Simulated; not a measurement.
## A AgCl/BaO heterostructure: alignment and tunnelling

Wanted: offsets, T(E) and decay with thickness for AgCl/BaO. The lead is AgCl rock salt(001) and the layer set into it BaO rock salt(001), on a common net of side 3.967 Å (+0.0 % and +0.2 % against typed lattice constants near PBE's). Layer spacings come from each crystal relaxed along the normal on that net, and the joins take the mean spacing. The first steps treat the bulk crystals alone. LDA has lattice constants of its own, so the true strain differs.

Calculated with an electronic-structure code; LDA DFT, plane waves, PAW files, in the first sound run; inputs show where later runs differ.

## Step 1: Set-up

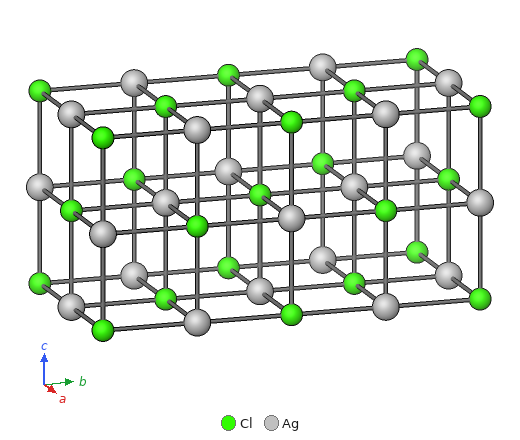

Start, viewed slightly off an axis; chlorine green, silver light grey. 1×2×1 cells are drawn. This picture shows the conventional cell, with its axes. Some periodic images of atoms are drawn too.

## Step 2: Relaxing along the normal, strain 0, crystal AgCl rock salt(001)

The crystal is held to the common net and relaxed along the normal.

Input file input.yaml:

```yaml
crystal:
  lattice:
    - [3.967, 0.0, 0.0]
    - [0.0, 3.967, 0.0]
    - [0.0, 0.0, 5.6098703586]
  atoms:
    - { symbol: Cl, position: [0.0, 0.0, 0.0] }
    - { symbol: Ag, position: [0.5, 0.5, 0.0] }
    - { symbol: Cl, position: [0.5, 0.5, 0.5] }
    - { symbol: Ag, position: [0.0, 0.0, 0.5] }
kpoints:
  mp_grid: { grid: [6, 6, 4] }
scf:
  occupations: { method: fixed }
  max_iter: 120
hamiltonian:
  xc: lda
output: {}
relax:
  f_tol: 0.01
  max_steps: 40
  cell: { fix: [a, b, angles] }
```

On the command line:

```console
dft run input.yaml --threads 8 --pin off --max-ram 20480MiB --backend cpu --events-out ev --progress --plain --runs-dir out
```

Numbers of over 12 decimals in the logs are rounded to 6 here.

What it wrote:

```text
Engine: dft, aarch64-unknown-linux-gnu
Pseudopotentials: kind: paw
Pseudopotential: Cl, paw, valence charge 7, recommended cutoff 420 eV (normal), Cl.paw
Pseudopotential: Ag, paw, valence charge 19, recommended cutoff 420 eV (normal), Ag.paw
Functional definition: SPW92
  exchange = slater_x
  correlation = pw_c
Crystal: 4 atoms, lattice volume = 88.283 Å³
Basis set: ecut = 420 eV, 1715 PW (Γ)
Bands: 32, of which v1, the nominal top of the filled ones, is band 26 counted from 1 (25 counted from 0)
Symmetry: 32 space group operations
Space group: I4/mmm (ITA 139), of the structure as read, at distance tolerance 4.5e-5 Å
k-points: 30 of 144
Non-local potential: Cl, projectors of the file, l = 0: 2, l = 1: 2, l = 2: 2
Non-local potential: Ag, projectors of the file, l = 0: 3, l = 1: 2, l = 2: 2, l = 3: 1
PAW form: soft (Blöchl's): semilocal exchange-correlation on the pseudo side does not see the compensation charge
PAW frozen core: Cl, regenerated for the run's functional, and the local potential with it (the file was generated under x = pbe(κ = 0.804, μ = 0.219515), c = pbe(β = 0.066725))
PAW frozen core: Ag, regenerated for the run's functional, and the local potential with it (the file was generated under x = pbe(κ = 0.804, μ = 0.219515), c = pbe(β = 0.066725))
PAW one-centre angular grid: Cl, 110 points (default); XC on 64 Gauss nodes
PAW one-centre angular grid: Ag, 590 points (default); XC on 64 Gauss nodes
Initial density: superposition of atomic densities (neutral atoms: chi_scale 0, normalization atom), corrected by the library's trained network
Initial wavefunctions: pseudopotential atomic-orbital guess
Functional: x = slater, c = lda
SCF iter   1: F=—  HF=-17005.607859 eV  |F-HF|=—  |Δ(HF+E_count)|=         —  Δρ=1.12e-2  dr2=1.05e-1  ethr=1.77e-3  ⟨swp⟩=4.0  Hψ=2924  notcnv=0  defer=115
preconditioner: auto → Resta (q_TF=auto, 2.498 Å⁻¹)  ε∞=6.9  [insulator: Δε(μ)=0.474 eV  Ē_g=9.790 eV  n_scr=20 (ndim 8)  ℏωp=23.7 eV  f_vac=0.039  ε∞_Penn≈6.9]
SCF iter   2: F=—  HF=-17005.579012 eV  |F-HF|=—  |Δ(HF+E_count)|=   2.88e-2  Δρ=4.38e-3  dr2=1.47e-2  ethr=2.03e-4  ⟨swp⟩=2.3  Hψ=1662  notcnv=0  defer=120
SCF iter   3: F=—  HF=-17005.574628 eV  |F-HF|=—  |Δ(HF+E_count)|=   4.38e-3  Δρ=1.55e-3  dr2=1.69e-3  ethr=2.83e-5  ⟨swp⟩=2.2  Hψ=1399  notcnv=0  defer=90
automatic band count: iteration 3 solves 31 bands in place of 32: the levels show a gap, and the empty bands left out lie too high to hold charge; the band table lists the bands solved (type scf.n_extra_bands for more)
SCF iter   4: F=—  HF=-17005.574205 eV  |F-HF|=—  |Δ(HF+E_count)|=   4.22e-4  Δρ=3.18e-4  dr2=8.40e-5  ethr=3.26e-6  ⟨swp⟩=2.3  Hψ=1375  notcnv=0  defer=71
SCF iter   5: F=—  HF=-17005.574216 eV  |F-HF|=—  |Δ(HF+E_count)|=   1.05e-5  Δρ=8.46e-5  dr2=5.20e-6  ethr=1.62e-7  ⟨swp⟩=1.0  Hψ=903  notcnv=0  defer=27
SCF iter   6: F=—  HF=-17005.574219 eV  |F-HF|=—  |Δ(HF+E_count)|=   3.29e-6  Δρ=1.33e-5  dr2=1.73e-7  ethr=9.99e-9  ⟨swp⟩=1.4  Hψ=924  notcnv=0  defer=27
SCF iter   7: F=-17005.574219 eV  HF=-17005.574219 eV  |F-HF|=3.64e-10  |Δ(HF+E_count)|=   7.40e-8  Δρ=2.61e-6  dr2=3.98e-9  ethr=1.92e-10  ⟨swp⟩=4.0  Hψ=3086  notcnv=0
SCF 1 converged in 7 iterations: F = -17005.574219 eV  dr2 = 3.98e-9
  greatest PAW one-centre occupation: 1.002 electrons in one spin orbital (limit 2), on the Ag atom at site 3 (counted from 0), in its partial waves of l = 0
relax step   1: F+E_penalty+E_count = -17005.57421915 eV  Δ(F+E_penalty+E_count) = +0.000e0 eV  max|allowed force component| = 2.629e-29 eV/Å  Δτ_max = 0.0000 Å  P = -6.746 GPa  Ω = 88.283 Å³  fix = [a, b, alpha, beta, gamma]  reactions: a -6.742, b -6.742 GPa  (7 SCF iters, dr2 threshold 1.00e-7 eV, accepted)
Crystal: 4 atoms, lattice volume = 83.979 Å³
Basis set: ecut = 420 eV, 1625 PW (Γ)
Initial density: handed on by an earlier stage of this run
Initial wavefunctions: those handed on with the density
iter 1 solved again at ethr=8.32e-6 eV; its pass at ethr=3.10e-3 eV (dr2=4.32e-3 eV) is discarded
SCF iter   1: F=—  HF=-17005.730184 eV  |F-HF|=—  |Δ(HF+E_count)|=         —  Δρ=2.30e-3  dr2=3.30e-3  ethr=8.32e-6  ⟨swp⟩=2.1  Hψ=4640  notcnv=0  defer=60
automatic band count: iteration 1 solves 30 bands in place of 32: the levels show a gap, and the empty bands left out lie too high to hold charge; the band table lists the bands solved (type scf.n_extra_bands for more)
preconditioner: auto → Resta (q_TF=auto, 2.519 Å⁻¹)  ε∞=8.0  [insulator: Δε(μ)=0.485 eV  Ē_g=9.182 eV  n_scr=20 (ndim 8)  ℏωp=24.3 eV  f_vac=0.024  ε∞_Penn≈8.0]
SCF iter   2: F=—  HF=-17005.729204 eV  |F-HF|=—  |Δ(HF+E_count)|=   9.80e-4  Δρ=1.25e-3  dr2=9.09e-4  ethr=6.34e-6  ⟨swp⟩=2.2  Hψ=1154  notcnv=0  defer=58
SCF iter   3: F=—  HF=-17005.728852 eV  |F-HF|=—  |Δ(HF+E_count)|=   3.51e-4  Δρ=2.01e-4  dr2=4.90e-5  ethr=1.75e-6  ⟨swp⟩=2.5  Hψ=1533  notcnv=0  defer=43
SCF iter   4: F=—  HF=-17005.728846 eV  |F-HF|=—  |Δ(HF+E_count)|=   6.02e-6  Δρ=9.35e-5  dr2=5.09e-6  ethr=9.42e-8  ⟨swp⟩=2.4  Hψ=1538  notcnv=0
SCF iter   5: F=-17005.728846 eV  HF=-17005.728846 eV  |F-HF|=1.36e-8  |Δ(HF+E_count)|=   2.87e-7  Δρ=2.01e-5  dr2=3.49e-7  ethr=7.69e-10  ⟨swp⟩=2.2  Hψ=3513  notcnv=0
SCF 2 converged in 5 iterations: F = -17005.728846 eV  dr2 = 3.49e-7
relax step   2: F+E_penalty+E_count = -17005.72884611 eV  Δ(F+E_penalty+E_count) = -1.546e-1 eV  max|allowed force component| = 2.569e-29 eV/Å  Δτ_max = 0.0000 Å  P = -4.706 GPa  Ω = 83.979 Å³  energy of the carried Pulay correction = +3.494e-4 eV  fix = [a, b, alpha, beta, gamma]  reactions: a -4.882, b -4.882 GPa  (5 SCF iters, dr2 threshold 4.00e-7 eV, accepted)
Crystal: 4 atoms, lattice volume = 79.675 Å³
Basis set: ecut = 420 eV, 1577 PW (Γ)
iter 1 solved again at ethr=6.77e-6 eV; its pass at ethr=3.10e-3 eV (dr2=3.52e-3 eV) is discarded
SCF iter   1: F=—  HF=-17005.782004 eV  |F-HF|=—  |Δ(HF+E_count)|=         —  Δρ=2.49e-3  dr2=2.51e-3  ethr=6.77e-6  ⟨swp⟩=2.0  Hψ=4632  notcnv=0  defer=60
automatic band count: iteration 1 solves 30 bands in place of 32: the levels show a gap, and the empty bands left out lie too high to hold charge; the band table lists the bands solved (type scf.n_extra_bands for more)
preconditioner: auto → Resta (q_TF=auto, 2.541 Å⁻¹)  ε∞=7.9  [insulator: Δε(μ)=0.413 eV  Ē_g=9.488 eV  n_scr=20 (ndim 8)  ℏωp=25.0 eV  f_vac=0.018  ε∞_Penn≈7.9]
SCF iter   2: F=—  HF=-17005.781278 eV  |F-HF|=—  |Δ(HF+E_count)|=   7.26e-4  Δρ=1.28e-3  dr2=7.77e-4  ethr=4.83e-6  ⟨swp⟩=1.0  Hψ=900  notcnv=0  defer=56
SCF iter   3: F=—  HF=-17005.780992 eV  |F-HF|=—  |Δ(HF+E_count)|=   2.86e-4  Δρ=3.19e-4  dr2=5.11e-5  ethr=1.49e-6  ⟨swp⟩=2.0  Hψ=1485  notcnv=0  defer=35
SCF iter   4: F=—  HF=-17005.780989 eV  |F-HF|=—  |Δ(HF+E_count)|=   3.26e-6  Δρ=7.89e-5  dr2=5.18e-6  ethr=9.82e-8  ⟨swp⟩=2.0  Hψ=1620  notcnv=0
SCF iter   5: F=-17005.780989 eV  HF=-17005.780989 eV  |F-HF|=1.84e-9  |Δ(HF+E_count)|=   6.14e-8  Δρ=1.62e-5  dr2=1.89e-7  ethr=7.69e-10  ⟨swp⟩=2.3  Hψ=3532  notcnv=0
SCF 3 converged in 5 iterations: F = -17005.780989 eV  dr2 = 1.89e-7
relax step   3: F+E_penalty+E_count = -17005.78098870 eV  Δ(F+E_penalty+E_count) = -5.214e-2 eV  max|allowed force component| = 3.146e-29 eV/Å  Δτ_max = 0.0000 Å  P = -1.103 GPa  Ω = 79.675 Å³  energy of the carried Pulay correction = +7.168e-4 eV  fix = [a, b, alpha, beta, gamma]  reactions: a -2.254, b -2.254 GPa  (5 SCF iters, dr2 threshold 4.00e-7 eV, accepted)
[...]
relax step   4: F+E_penalty+E_count = -17005.78346322 eV  Δ(F+E_penalty+E_count) = -2.475e-3 eV  max|allowed force component| = 2.025e-28 eV/Å  Δτ_max = 0.0000 Å  P = -1.839 GPa  Ω = 80.382 Å³  energy of the carried Pulay correction = +6.551e-4 eV  fix = [a, b, alpha, beta, gamma]  reactions: a -2.747, b -2.747 GPa  (4 SCF iters, dr2 threshold 4.00e-7 eV, accepted)
Initial wavefunctions: pseudopotential atomic-orbital guess (no wavefunctions were taken with the density)
iter 1 solved again at ethr=5.90e-8 eV; its pass at ethr=3.10e-3 eV (dr2=3.07e-5 eV) is discarded
SCF iter   1: F=—  HF=-17005.782675 eV  |F-HF|=—  |Δ(HF+E_count)|=         —  Δρ=1.52e-4  dr2=2.15e-6  ethr=5.90e-8  ⟨swp⟩=3.0  Hψ=5496  notcnv=0  defer=120
preconditioner: auto → Resta (q_TF=auto, 2.537 Å⁻¹)  ε∞=6.8  [insulator: Δε(μ)=0.422 eV  Ē_g=10.338 eV  n_scr=20 (ndim 8)  ℏωp=24.9 eV  f_vac=0.019  ε∞_Penn≈6.8]
SCF iter   2: F=—  HF=-17005.782663 eV  |F-HF|=—  |Δ(HF+E_count)|=   1.20e-5  Δρ=7.75e-5  dr2=7.83e-7  ethr=4.13e-9  ⟨swp⟩=2.1  Hψ=1640  notcnv=0  defer=88
SCF iter   3: F=—  HF=-17005.782664 eV  |F-HF|=—  |Δ(HF+E_count)|=   2.36e-7  Δρ=1.71e-5  dr2=4.53e-8  ethr=1.50e-9  ⟨swp⟩=2.3  Hψ=1293  notcnv=0  defer=88
SCF iter   4: F=—  HF=-17005.782664 eV  |F-HF|=—  |Δ(HF+E_count)|=   5.21e-9  Δρ=2.21e-6  dr2=3.39e-9  ethr=8.71e-11  ⟨swp⟩=2.0  Hψ=1558  notcnv=0  defer=88
SCF iter   5: F=—  HF=-17005.782664 eV  |F-HF|=—  |Δ(HF+E_count)|=  8.44e-10  Δρ=4.00e-7  dr2=1.44e-10  ethr=6.52e-12  ⟨swp⟩=2.9  Hψ=1687  notcnv=0  defer=88
SCF iter   6: F=-17005.782664 eV  HF=-17005.782664 eV  |F-HF|=3.64e-12  |Δ(HF+E_count)|=  2.91e-11  Δρ=6.44e-8  dr2=2.70e-12  ethr=1.00e-12  ⟨swp⟩=4.0  Hψ=3118  notcnv=0
SCF 5 converged in 6 iterations: F = -17005.782664 eV  dr2 = 2.70e-12
relax step   5: F+E_penalty+E_count = -17005.78266358 eV  Δ(F+E_penalty+E_count) = +7.996e-4 eV  max|allowed force component| = 2.288e-28 eV/Å  Δτ_max = 0.0000 Å  P = -1.837 GPa  Ω = 80.382 Å³  fix = [a, b, alpha, beta, gamma]  reactions: a -2.744, b -2.744 GPa  stress off target by 2.16e-2 GPa on what of the cell is left free  SCF on the basis re-selected at this cell (its energy is not comparable with the rows above)  (6 SCF iters)
basis re-selected at this cell: Δ(F+E_penalty+E_count) = +7.996e-4 eV, ΔP = +0.002 GPa vs the last step (what re-selecting the basis moved, of the pressure what is left beyond the Pulay correction that the steps carried, after the strain that the cell walked since its last selection, with what the two solves' SCF thresholds leave and, on support functions, any second-order correction that the steps lacked; it is no measure of the basis error at this ecutwfc). The dense FFT grid was sized anew with the basis: this SCF ran on 27×27×36 points, the steps before it on 27×27×40, so part of this shift can come from that change (see relax.cell in the input reference). [rest of the remark cut]
SCF converged after 6 iterations
Free energy (F): -17005.782664 eV
Harris-Foulkes:  -17005.782664 eV  (|F-HF|=3.64e-12)
Internal energy: -17005.782664 eV  (E = F + TS)
E sigma→0 (E₀):  -17005.782664 eV
Fermi energy:    9.111631 eV
--- Per-component energies (eV) ---
  E_band       = -694.086747
  E_kinetic    = 1379.109404
  E_local      = -6267.814909  (includes V_loc(G=0)·N_el)
  E_nonlocal   = 241.212606
  E_hartree    = 2746.632396
  E_xc         = -575.523982
  E_vxc        = -707.336503  (∫ρ·V_xc dr)
  E_paw        = -8797.462748  (= ΣΔE_a)
  E_vpaw       = -832.522908  (= ΣTr[D̂ρ^β])
  E_aug_tail   = 0.000716  (compensation charges beyond the density's cutoff)
  E_ewald      = -5733.766747
  E_core_change = 1.830598  (= ΣΔE_core)
  E_smearing   = -0.000000  (= −TS)
  E_closure    = -0.000000  (closes the sum)
  Σ components = -17005.782664   (vs F -17005.782664, Δ=0.00e0)
--- Forces (eV/Å), atoms counted from 1 ---
  atom   1  Cl    -0.00000000    -0.00000000     0.00000000
  atom   2  Ag    -0.00000000    -0.00000000    -0.00000000
  atom   3  Cl     0.00000000    -0.00000000     0.00000000
  atom   4  Ag    -0.00000000    -0.00000000    -0.00000000
  max |Σ_I F_I| component: 8.80e-28 eV/Å
--- Stress (GPa, compression-positive) ---
       -2.744252       0.000000      -0.000000
        0.000000      -2.744252       0.000000
       -0.000000       0.000000      -0.021553
  P = ⅓ Tr σ = -1.8367 GPa (-18.367 kbar)
--- Relaxed structure (4 steps of the walk, 4 accepted, 1 SCFs on fresh bases) ---
  F+E_penalty+E_count = -17005.78266358 eV   max|allowed force component| = 2.288e-28 eV/Å   (the final SCF, on the basis selected at the relaxed cell)
  cell:  # Å, volume = 80.3824 Å³
    - [3.967, 0, 0.0]
    - [0, 3.967, 0.0]
    - [0.0, 0.0, 5.107832]
  atoms:
    - { symbol: Cl, position: [0, 0, 0.0] }
    - { symbol: Ag, position: [0.500000, 0.500000, 0.0] }
    - { symbol: Cl, position: [0.500000, 0.500000, 0.500000] }
    - { symbol: Ag, position: [0, 0, 0.500000] }
```

Wall time 2 s (8 threads of Arm Neoverse V2, shared host); peak memory 0.47 GiB; 13 s of CPU time.

Step by step:

```tsv
step	energy less that of the first step (eV)	largest force component (eV/Å)	pressure (GPa)	volume (Å³)
1	0.0000	0.0000	-6.75	88.28
2	-0.1546	0.0000	-4.71	83.98
3	-0.2068	0.0000	-1.10	79.68
4	-0.2092	0.0000	-1.84	80.38
5*	-0.2084	0.0000	-1.84	80.38
```

Relaxation steps marked * repeat the geometry before them on a plane-wave basis chosen anew for their cell, so energy and pressure can jump there.

The run keeps the 32 symmetry operations that it works with, so distortions that break them were not tested.

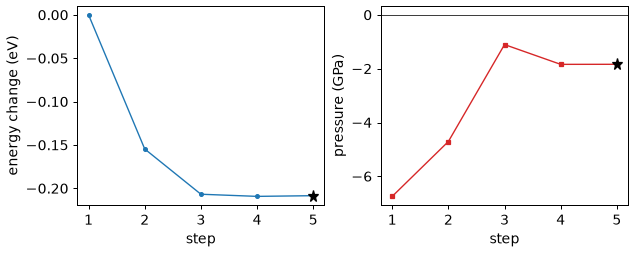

Energy and pressure along the relaxation. Stars mark steps on a basis chosen anew.

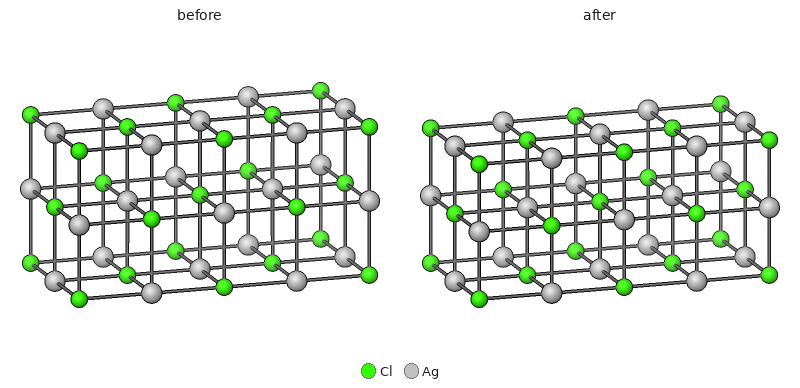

The structure before and after the relaxation, drawn at the same scale.

```tsv
cell as run	before	after	change
a (Å)	3.967	3.967	+0.0 %
b (Å)	3.967	3.967	+0.0 %
c (Å)	5.610	5.108	-8.9 %
volume (Å³/atom)	22.07	20.10	-8.9 %
```

Final coordinates:

```cif
data_structure
_symmetry_space_group_name_H-M 'P 1'
_symmetry_Int_Tables_number 1
_cell_length_a 3.9670
_cell_length_b 3.9670
_cell_length_c 5.1078
_cell_angle_alpha 90.000
_cell_angle_beta 90.000
_cell_angle_gamma 90.000
_cell_volume 80.38
loop_
_atom_site_label
_atom_site_type_symbol
_atom_site_fract_x
_atom_site_fract_y
_atom_site_fract_z
_atom_site_occupancy
Cl1 Cl 0.00000 0.00000 0.00000 1
Ag2 Ag 0.50000 0.50000 0.00000 1
Cl3 Cl 0.50000 0.50000 0.50000 1
Ag4 Ag 0.00000 0.00000 0.50000 1
```

This step gave:

| Property | Result |
| --- | --- |
| free energy | -17005.7827 eV |
| Fermi energy | 9.112 eV |
| pressure | -1.837 GPa |

The cell shrank by 8.9 % in volume.

## Step 3: Band edges, strain 0, crystal AgCl rock salt(001)

The band edges of this cell are searched, off the mesh as well.

Input file input.yaml:

```yaml
crystal:
  lattice:
    - [3.967, 0.0, 0.0]
    - [0.0, 3.967, 0.0]
    - [0.0, 0.0, 5.1078315573]
  atoms:
    - { symbol: Cl, position: [0.0, 0.0, 0.0] }
    - { symbol: Ag, position: [0.5, 0.5, 0.0] }
    - { symbol: Cl, position: [0.5, 0.5, 0.5] }
    - { symbol: Ag, position: [0.0, 0.0, 0.5] }
kpoints:
  mp_grid: { grid: [6, 6, 6] }
  band_path: { path: [VBM, CBM], npoints: 24 }
scf:
  occupations: { method: fixed }
  max_iter: 120
hamiltonian:
  xc: lda
output:
  eigenvalues: true
checkpoint:
  write: AgCl.run
  compress: false
  write_wavefunctions: false
```

What it wrote:

```text
[...]
Crystal: 4 atoms, lattice volume = 80.382 Å³
Basis set: ecut = 420 eV, 1593 PW (Γ)
Bands: 32, of which v1, the nominal top of the filled ones, is band 26 counted from 1 (25 counted from 0)
Symmetry: 32 space group operations
[...]
k-points: 40 of 216
[...]
SCF iter   1: F=—  HF=-17005.815465 eV  |F-HF|=—  |Δ(HF+E_count)|=         —  Δρ=1.20e-2  dr2=1.03e-1  ethr=1.77e-3  ⟨swp⟩=4.3  Hψ=4017  notcnv=0  defer=149
[...]
SCF iter   7: F=-17005.782816 eV  HF=-17005.782816 eV  |F-HF|=1.33e-9  |Δ(HF+E_count)|=   3.78e-8  Δρ=2.84e-6  dr2=4.08e-9  ethr=1.92e-10  ⟨swp⟩=7.5  Hψ=4397  notcnv=0
SCF 1 converged in 7 iterations: F = -17005.782816 eV  dr2 = 4.08e-9
[...]
NSCF: frozen V_eff on 40 k-points
[...]
SCF converged after 7 iterations
Free energy (F): -17005.782816 eV
[...]
Internal energy: -17005.782816 eV  (E = F + TS)
E sigma→0 (E₀):  -17005.782816 eV
Fermi energy:    9.111552 eV
[...]
--- Band table (eV; the first three rows and the last of 40) ---
  k-point 0: bands = [... 22 lower, 6.4053, 6.5745, 6.5745, 6.7631, 9.5332, 10.7988, 16.1508, 17.9970, ... 2 higher]
  k-point 1: bands = [... 22 lower, 6.7116, 6.7116, 6.7565, 7.0492, 10.2258, 11.1661, 16.2399, 17.6710, ... 2 higher]
  k-point 2: bands = [... 22 lower, 6.9969, 6.9969, 7.1285, 7.3495, 11.7453, 12.2286, 16.5164, 16.8220, ... 2 higher]
  k-point 39: bands = [... 22 lower, 6.8435, 6.8435, 7.5696, 7.5696, 13.7076, 13.7076, 16.1475, 16.1475, ... 2 higher]
```

Wall time 1.8 s (8 threads); peak memory 0.44 GiB; 12 s of CPU time.

Numbers from this step:

* free energy: -17005.7828 eV
* gap on the k-mesh: 0.4217 eV
* gap on path: 0.4217 eV, by band count; negative where bands overlap
* edge places on path: 0, 1.003 1/A along the path

The electronic bands at the labelled points (eV, zero at the Fermi level (highest filled level under fixed occupations); v1 is the highest filled band, c1 the lowest empty one):

```tsv
point	v4	v3	v2	v1	c1	c2	c3	c4
VBM	-0.56	-0.56	0.00	0.00	3.49	3.49	6.51	6.51
CBM	-2.71	-2.54	-2.54	-2.35	0.42	1.69	7.04	8.89
```

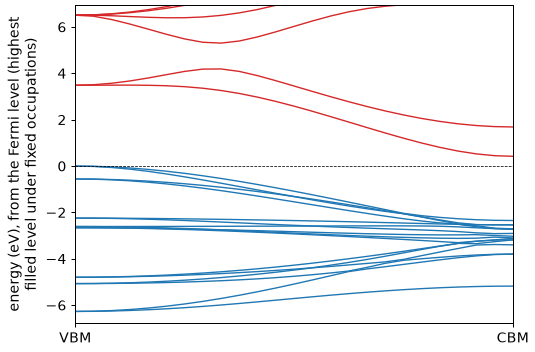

Electronic bands along the path; lines of filled and empty bands in two colours.

The searched edges give 0.422 eV, as on the mesh.

[end of part 1 of 5]

[Logs are printed without paths, hosts, clocks, repeated set-up lines and the standing remarks that a program may print on its own settings, such as how far it seeks lower states.]

[Hosts, paths, dates, database ids (printed as entryN), source tags and the programs' standing remarks are cut or masked in the printed files.]
